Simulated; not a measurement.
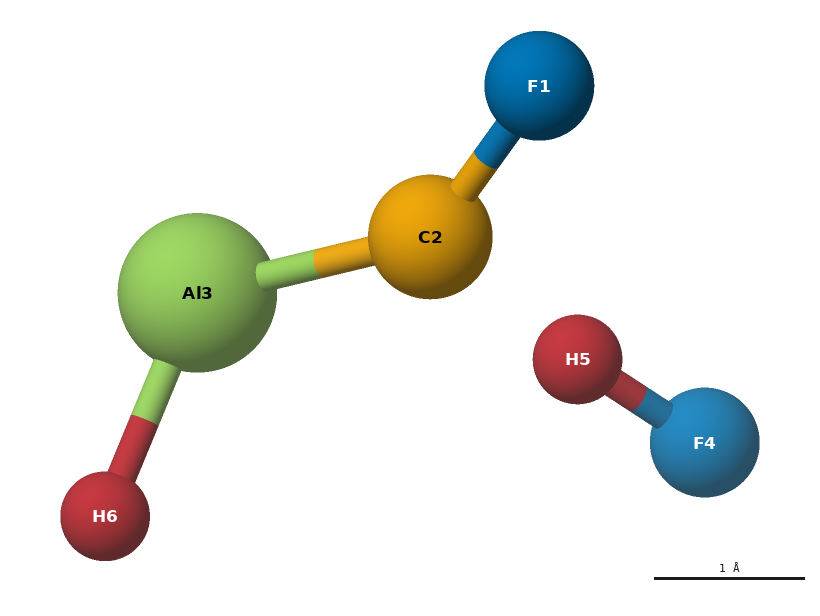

The atoms are numbered. Charge −1, singlet. The computed structure is the end point of a PBE-D4/def2-SVPD optimisation. No frequency run is at hand to confirm it as a minimum.

Which atoms are bonded, and how long are the bonds?

| bond | length (Å) |
| --- | --- |
| F1–C2 | 1.360 |
| C2–Al3 | 1.846 |
| Al3–H6 | 1.629 |
| F4–H5 | 1.100 |

Run time: the calculation behind this (6 atoms in its input) took 53 s on 2 threads of Arm Neoverse V1. The host was shared, so the time is rough. The program was a development build.
